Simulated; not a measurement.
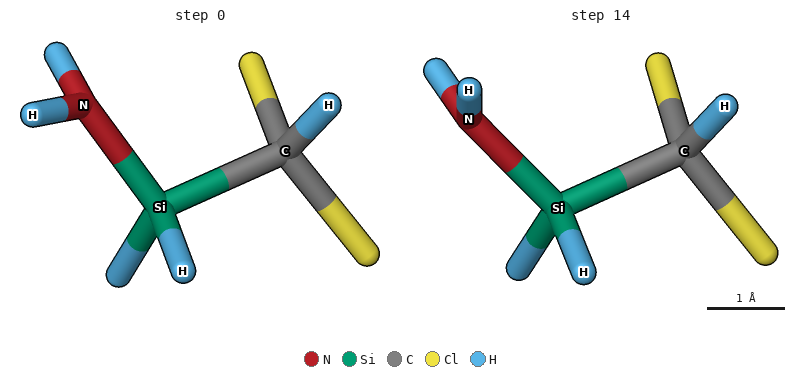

The structure of CH5Cl2NSi before (left) and after (right) a relaxation, at one scale.

A stick model, seen at a tilt.

The start comes from PBE-D4/def2-SVP.

Method: RKS PBE0-D4/def2-TZVP. Set-up: force threshold 0.005 eV/Å; at most 150 steps.

**Describe what moved and what it gained.**

An H atom moves most after the best rigid fit: 0.58 Å. By element the largest moves are H 0.58 Å, N 0.27 Å, Cl 0.09 Å, Si 0.05 Å, C 0.04 Å. Some distances before and after: C–Cl 1.812 → 1.779 Å, N–Si 1.736 → 1.705 Å, H–Si 1.507 → 1.480 Å, C–H 1.106 → 1.088 Å. Among the angles between lasting bonds that change: N–Si–C 107.2° → 114.3°, N–Si–H 117.8° → 110.7°, C–Si–H 109.4° → 106.4°. After 13 accepted moves (14 points after the start) the energy has fallen by 0.075 eV. The largest force component goes from 0.5 to 0.00053 eV/Å. The line search rejected the trial step at point 10 of the run, counted from 0.

The PBE0-D4/def2-TZVP relaxation behind this (10 atoms in its input) took 61 s of wall time on 4 threads of Arm Neoverse V1. The command was `dft run in.yaml --threads 4 --pin off --events-out ev --progress --plain --max-ram 10444MiB`. The host was shared, and the program was a development build.
